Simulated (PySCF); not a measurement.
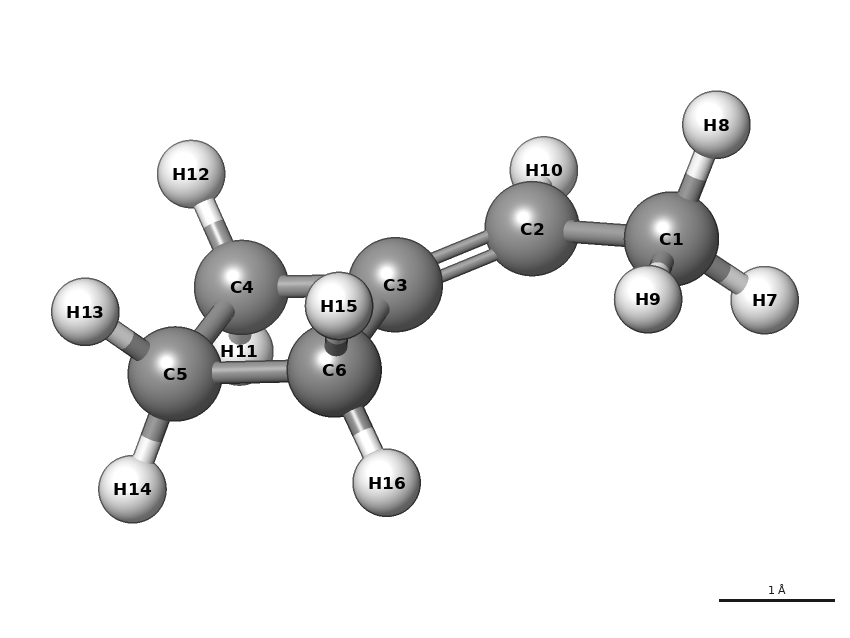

Numbered structure. The geometry was computed by an optimisation with PBE0-D3(BJ)/def2-SVP. No frequency run is at hand to confirm it as a minimum.

Which atoms are bonded, and how long are the bonds?

```csv
bond,length (Å),order
C1–C2,1.493,single
C1–H7,1.103,single
C1–H8,1.103,single
C1–H9,1.100,single
C2–C3,1.333,double
C2–H10,1.097,single
C3–C4,1.515,single
C3–C6,1.516,single
C4–C5,1.550,single
C4–H11,1.102,single
C4–H12,1.102,single
C5–C6,1.550,single
C5–H13,1.099,single
C5–H14,1.099,single
C6–H15,1.103,single
C6–H16,1.103,single
```

Timing: the PBE0-D3(BJ)/def2-SVP geometry optimisation behind this (16 atoms in its input) needed 46 s on one thread (processor not recorded).
